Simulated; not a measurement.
**Single-point calculation, with input and output: NiSi2**

The run: single-point calculation of NiSi2 (Fm-3m, 3 atoms in the cell). Method and program: DFT, r2SCAN, plane waves, PAW.

The run did not end well.

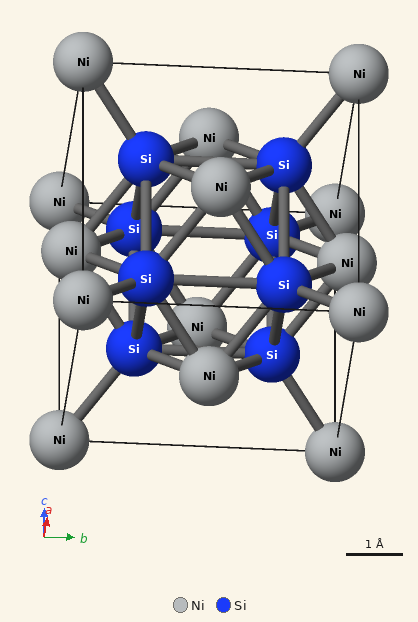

Fig. 1: The structure as given in the input (ball-and-stick view of the cell 4 times as large as that of the calculation, set on its symmetry axes, seen at an oblique angle). An atom can appear more than once, as a periodic image.

### Input
```yaml
crystal:
  lattice:
    - [0.0, 2.4998410635, 2.4998410635]
    - [2.4998410635, 0.0, 2.4998410635]
    - [2.4998410635, 2.4998410635, 0.0]
  atoms:
    - { symbol: Ni, position: [0.0, 0.0, 0.0], spin: 1.0 }
    - { symbol: Si, position: [0.25, 0.25, 0.25], spin: 2.0 }
    - { symbol: Si, position: [0.75, 0.75, 0.75], spin: 3.0 }
  symmetry: { detect: false }
kpoints:
  mp_grid: { grid: [11, 11, 11] }
scf:
  occupations: { method: fermi_dirac, width: 0.1 }
hamiltonian:
  xc: r2scan
  pseudopotentials: { kind: paw }
output:
  forces: true
  stress: true
  eigenvalues: true
  populations: true
  write_density: true
  write_potential: true
  elf: true
  volumetric_format: npy
magnetization:
  spin_polarized: true
```

Hardware: 1 thread of Intel Xeon @ 2.50GHz (Skylake/Cascade Lake), 189 GiB of memory available, shared host.

Run as:
```bash
dft run input.yaml --threads 1 --pin off --max-ram 3072MiB --backend cpu --events-out ev --progress --plain --runs-dir out
```

### What the program printed
```
Warning: where an SCF of this run starts from atoms to list the orders of its open shells, Si (site 2, from 0) starts with 2.00 μB on its 3p shell, in the place of the 3.00 μB that the deck gives it: its open shells can hold no more by Hund's first rule. To start from spheres of the given moment, type scf.initial_density.shell_occupations: []
Engine: dft, x86_64-unknown-linux-gnu
Pseudopotentials: kind: paw
Pseudopotential: Ni, paw, valence charge 18, recommended cutoff 500 eV (meta_gga), Ni.paw
Pseudopotential: Si, paw, valence charge 4, recommended cutoff 500 eV (meta_gga), Si.paw
Functional definition: r2SCAN
  parameter k0 = 0.174
  parameter k1 = 0.065
  parameter a1 = 4.9479
  exchange = r2scan_x(k0 = k0, k1 = k1, a1 = a1)
  correlation = r2scan_c
Crystal: 3 atoms, lattice volume = 31.244 Å³
Basis set: ecut = 500 eV, 821 PW (Γ), exchange–correlation on 108×108×108 points (64 copies of the dense FFT grid, shifted against one another)
Bands: 20, of which v1, the nominal top of the filled ones, is band 13 counted from 1 (12 counted from 0)
Symmetry: 1 space group operations
k-points: 666 of 1331 (time reversal used)
Non-local potential: Ni, projectors of the file, l = 0: 3, l = 1: 2, l = 2: 3, l = 3: 1
Non-local potential: Si, projectors of the file, l = 0: 2, l = 1: 2, l = 2: 2
PAW form: soft (Blöchl's): semilocal exchange-correlation on the pseudo side does not see the compensation charge
PAW frozen core: Ni, regenerated for the run's functional (the file was generated under x = pbe(κ = 0.804, μ = 0.2195149727645171), c = pbe(β = 0.06672455060314922))
PAW frozen core: Si, regenerated for the run's functional (the file was generated under x = pbe(κ = 0.804, μ = 0.2195149727645171), c = pbe(β = 0.06672455060314922))
PAW one-centre angular grid: Ni, 590 points (default); XC on 160 Gauss nodes
PAW one-centre angular grid: Si, 302 points (default); XC on 160 Gauss nodes
Initial density: superposition of atomic densities (chi_scale 0.1, normalization cell)
Starting moments: Σ|m| = 6 μB on 3 of 3 sites
Initial wavefunctions: pseudopotential atomic-orbital guess
Functional: x = r2scan, c = r2scan; τ floored in thin density (d = 2e-4 eV/Å³)
SCF iter   1: F=—  HF=-7111.254327 eV  |F-HF|=—  |Δ(HF+E_count)|=         —  Δρ=1.31e-1 (↑1.31e-1 ↓9.17e-2)  dr2=1.60e0  dr2_τ=5.64e-2  dr2_m=3.06e0  M=0.553 μB ∫|m|=0.553 μB  β_m=0.34  ethr=3.10e-3  ⟨swp⟩=6.1  Hψ=138308  notcnv=0
Mixer restart at iter 1: flushing history
preconditioner: auto → Kerker (q_TF=auto, 2.646 Å⁻¹)  [metal: Δε(μ)=0.021 eV  Ē_g=12.584 eV  σ=0.100 eV  W_gap=0.05  n_scr=14 (ndim 8)  ℏωp=28.2 eV  f_vac=0.000  D(μ)=1.15/eV (n_scr^D=14)]
spin=Collinear: Kerker preconditioning applied to the charge; magnetization (m = ρ↑ − ρ↓) channel mixes plain (no charge-response kernel on spin).
SCF iter   2: F=—  HF=-7115.329669 eV  |F-HF|=—  |Δ(HF+E_count)|=    4.08e0  Δρ=8.89e-2 (↑6.62e-2 ↓8.89e-2)  dr2=1.40e0  dr2_τ=6.54e-3  dr2_m=1.50e0  M=0.394 μB ∫|m|=0.394 μB  β_m=0.34  ethr=3.10e-3  ⟨swp⟩=2.9  Hψ=58734  notcnv=0  defer=1827  κ⁻¹=1.0e0(r=1)
SCF iter   3: F=—  HF=-7118.898774 eV  |F-HF|=—  |Δ(HF+E_count)|=    3.57e0  Δρ=5.99e-2 (↑4.94e-2 ↓5.99e-2)  dr2=8.45e-1  dr2_τ=1.61e-3  dr2_m=7.18e-1  M=0.264 μB ∫|m|=0.269 μB  β_m=0.54  ethr=3.10e-3  ⟨swp⟩=2.5  Hψ=38237  notcnv=0  defer=1827  κ⁻¹=1.2e-1(r=2)
```

### What the run reported

```tsv
quantity	value
outcome	stopped at the time limit
space group (tolerance 0.01 Å)	Fm-3m (225)
wall time	2.2 min
peak memory	1.2 GiB
```

### What went wrong

Settings chosen away from the usual ones: magnetization = {"spin_polarized": true}, crystal.symmetry = {"detect": false}. The run was cut off by its time limit, so the output is incomplete.
